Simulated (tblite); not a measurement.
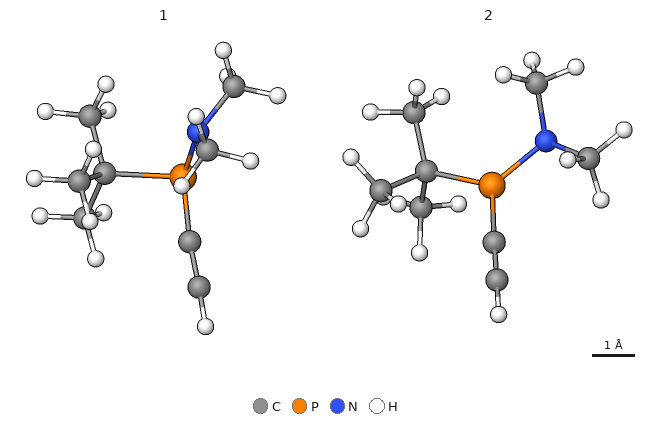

Two geometries of C₈H₁₆NP, drawn at one scale. One is the start of a relaxation, the other its converged end. A ball-and-stick model, seen from a free direction.

All numbers below come from tblite 0.8.0, GFN2-xTB geometry optimisation, gas phase. 

**Which of the two is the end point?**

Structure 1 is the relaxed one. The energy falls by 3.310 eV in 227 geometry steps. The atom that moves furthest after the best rigid fit is an H atom (2.72 Å). By element the largest moves are H 2.72 Å, C 1.66 Å, P 0.94 Å, N 0.76 Å. Among the contacts that change: C–P 1.796 → 1.904 Å, C–H 1.142 → 1.089 Å, C–H 1.120 → 1.087 Å, C–C 1.497 → 1.528 Å. Bond angles that change, for instance: N–P–C 123.8° → 100.4°, C–P–C 116.3° → 97.6°, C–P–N 118.5° → 101.7°. Groups turn about C–C by about 55°.

Run time: the GFN2-xTB geometry optimisation behind this (26 atoms in its input) took 4.1 s of wall time on one thread of Arm Neoverse N1, with a peak memory of 0.18 GiB. The host was shared with other jobs.
